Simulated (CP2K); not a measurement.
# AM1 run of BHO2 (oxoborinic acid)

Aim: the vertical ionisation energy of BHO2 (oxoborinic acid) at AM1, from 2 runs. 

The results are computed with CP2K 2026.2.

2 further runs of the same task are left out: 2 set aside as unsound or not needed.

## 1. The structure to begin with

The species is BHO2 (4 atoms), meant as a singlet with charge 0. As SMILES, `O=BO`. Geometry: relaxed at PBE0-D4/def2-TZVP.

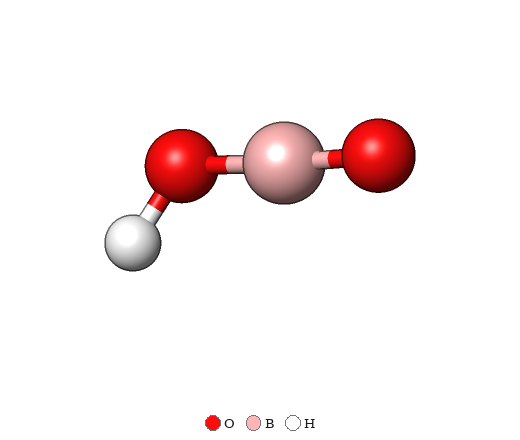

The structure, seen from a chosen angle (oxygen red, boron pink, hydrogen white).

## 2. A single-point energy at AM1

job.inp

```
&global
  project job
  run_type ENERGY
  print_level MEDIUM
&end global
&force_eval
  method QUICKSTEP
  &dft
    charge 0
    multiplicity 1
    # Quickstep
    &qs
      method AM1
      eps_default 1.0E-10
      &se
        &coulomb
          cutoff [angstrom] 50
          rc_range [angstrom] 0
        &end coulomb
        &exchange
          cutoff [angstrom] 50
          rc_range [angstrom] 0
        &end exchange
      &end se
    &end qs
    &poisson
      periodic NONE
      poisson_solver ANALYTIC
    &end poisson
    # SCF settings
    &scf
      scf_guess ATOMIC
      eps_scf 1.0E-06
      max_scf 100
      added_mos 8
      &diagonalization
        algorithm STANDARD
      &end diagonalization
      &mixing
        method DIRECT_P_MIXING
        alpha 0.4
      &end mixing
    &end scf
    # extra output
    &print
      &moments
        periodic F
        reference COM
        max_moment 1
      &end moments
      &mo ON
        energies T
        occupation_numbers T
        ndigits 6
        &each
          qs_scf 0
        &end each
        add_last NUMERIC
      &end mo
      &hirshfeld OFF
      &end hirshfeld
    &end print
  &end dft
  # atoms, cell and kinds
  &subsys
    # box in angstrom
    &cell
      abc [angstrom] 18.7 16.9 17.2
      periodic NONE
    &end cell
    &coord
      UNIT bohr
      O     -2.9387131     0.9892716     0.8097476
      B     -0.8010549     0.2494438     0.4697859
      O      1.5433393    -0.5706973     0.2052243
      H      2.1964287    -0.6680182    -1.4847578
    &end coord
    &topology
      &center_coordinates
      &end center_coordinates
    &end topology
  &end subsys
&end force_eval
```

The run is started by

```
OMP_NUM_THREADS=1 cp2k.psmp job.inp > job.out
```

The log of the run:

```text
CP2K| version string:                                       CP2K version 2026.2
[...]
 GLOBAL| Method name                                                        CP2K
[...]
 GLOBAL| Run type                                                         ENERGY
[...]
 *** WARNING in qs_environment.F:2210 :: More added MOs requested than     ***
 *** available. The full set of unoccupied MOs will be used. Use           ***
 *** 'ADDED_MOS -1' to always use all available MOs and to get rid of this ***
[...]
                             - Atoms:                                          4
[...]
                             - Spherical basis functions:                     13
[...]
 Number of electrons:                                                         16
[...]
     1 P_Mix/Diag. 0.40E+00    0.0     0.76615966       -22.6531376869 -2.27E+01
[...]
    16 DIIS/Diag.  0.89E-07    0.0     0.00000009       -26.6961314392 -8.99E-13
  *** SCF run converged in    16 steps ***
  Core-core repulsion energy [eV]:                            631.91891485448537
  Core Hamiltonian energy [eV]:                             -1200.11367414113852
  Two-electron integral energy [eV]:                         -316.48784157932852
  Electronic energy [eV]:                                   -1358.35759493080286
  Total energy [eV]:                                         -726.43868007631750
  Atomic reference energy [eV]:                               720.62204181866059
  Heat of formation [kcal/mol]:                              -134.13487538903334
[...]
 SE_DIPOLE| Moment [Debye]         -2.35682768       0.68285588       2.01173370
 SE_DIPOLE| Derivative [a.u.]       0.00000000       0.00000000       0.00000000
 ENERGY| Total FORCE_EVAL ( QS ) energy [hartree]            -26.696131439169339
[...]
```

It took 0.26 s on 1 thread of Arm Neoverse V1, shared host.

## 3. The doublet cation, same level

calc.inp

```
&GLOBAL
  PROJECT calc
  RUN_TYPE ENERGY
  PRINT_LEVEL MEDIUM
&END GLOBAL
&FORCE_EVAL
  METHOD QS
  &DFT
    CHARGE 1
    MULTIPLICITY 2
    SPIN_POLARIZED T
    # Quickstep
    &QS
      METHOD AM1
      EPS_DEFAULT 1.0E-10
      &SE
        &COULOMB
          CUTOFF [angstrom] 50
          RC_RANGE [angstrom] 0
        &END COULOMB
        &EXCHANGE
          CUTOFF [angstrom] 50
          RC_RANGE [angstrom] 0
        &END EXCHANGE
      &END SE
    &END QS
    &POISSON
      PERIODIC NONE
      POISSON_SOLVER ANALYTIC
    &END POISSON
    &SCF
      SCF_GUESS ATOMIC
      EPS_SCF 1.0E-06
      MAX_SCF 100
      ADDED_MOS 8
      &DIAGONALIZATION
        ALGORITHM STANDARD
      &END DIAGONALIZATION
      &MIXING
        METHOD DIRECT_P_MIXING
        ALPHA 0.4
      &END MIXING
    &END SCF
    &PRINT
      &MOMENTS
        PERIODIC F
        REFERENCE COM
        MAX_MOMENT 1
      &END MOMENTS
      &MO ON
        ENERGIES T
        OCCUPATION_NUMBERS T
        NDIGITS 6
        &EACH
          QS_SCF 0
        &END EACH
        ADD_LAST NUMERIC
      &END MO
      &HIRSHFELD OFF
      &END HIRSHFELD
    &END PRINT
  &END DFT
  # structure
  &SUBSYS
    &CELL
      ABC [angstrom] 18.7 16.9 17.2
      PERIODIC NONE
    &END CELL
    &COORD
      UNIT bohr
      O     -2.9387131     0.9892716     0.8097476
      B     -0.8010549     0.2494438     0.4697859
      O      1.5433393    -0.5706973     0.2052243
      H      2.1964287    -0.6680182    -1.4847578
    &END COORD
    &TOPOLOGY
      &CENTER_COORDINATES
      &END CENTER_COORDINATES
    &END TOPOLOGY
  &END SUBSYS
&END FORCE_EVAL
```

The run is started by

```
OMP_NUM_THREADS=1 cp2k.psmp calc.inp > calc.out
```

The log of the run:

```text
CP2K| version string:                                       CP2K version 2026.2
[...]
 GLOBAL| Method name                                                        CP2K
[...]
 GLOBAL| Run type                                                         ENERGY
[...]
 *** WARNING in qs_environment.F:2191 :: More ADDED_MOs requested for beta ***
 *** spin than available.                                                  ***
 *** WARNING in qs_environment.F:2210 :: More added MOs requested than     ***
 *** available. The full set of unoccupied MOs will be used. Use           ***
 *** 'ADDED_MOS -1' to always use all available MOs and to get rid of this ***
[...]
                             - Atoms:                                          4
[...]
                             - Spherical basis functions:                     13
[...]
 Number of electrons:                                                          8
[...]
     1 P_Mix/Diag. 0.40E+00    0.0     0.39518836       -22.0688532291 -2.21E+01
[...]
    20 DIIS/Diag.  0.12E-06    0.0     0.00000032       -26.2481996829 -4.96E-11
  *** SCF run converged in    20 steps ***
  Core-core repulsion energy [eV]:                            631.91891485448537
  Core Hamiltonian energy [eV]:                             -1138.76357154892003
  Two-electron integral energy [eV]:                         -414.81036084346596
  Electronic energy [eV]:                                   -1346.16875197065292
  Total energy [eV]:                                         -714.24983711616767
  Atomic reference energy [eV]:                               720.62204181866059
  Heat of formation [kcal/mol]:                               146.94654297903710
[...]
 SE_DIPOLE| Moment [Debye]         -1.24631568       0.28136659       2.04657297
 SE_DIPOLE| Derivative [a.u.]       0.00000000       0.00000000       0.00000000
 ENERGY| Total FORCE_EVAL ( QS ) energy [hartree]            -26.248199682945440
[...]
```

Wall time 0.28 s (1 thread of Arm Neoverse V1, shared host).

## 4. What came out

At AM1:

| quantity | value |
| --- | --- |
| singlet BHO2: total energy | -26.69613 Eh |
| singlet BHO2: dipole moment | 3.17 D |
| singlet BHO2: HOMO energy | -12.69 eV |
| singlet BHO2: LUMO energy | 1.16 eV |
| singlet BHO2: HOMO–LUMO gap | 13.85 eV |
| singlet BHO2: heat of formation | -134.1 kcal/mol |
| doublet cation: total energy | -26.24820 Eh |
| doublet cation: HOMO energy (highest over α and β) | -21.87 eV |
| doublet cation: LUMO energy (lowest over α and β) | -11.69 eV |
| doublet cation: heat of formation | 146.9 kcal/mol |
| vertical ionisation energy (to the doublet cation) | 12.189 eV |

The vertical ionisation energy comes to 12.19 eV (281 kcal/mol).
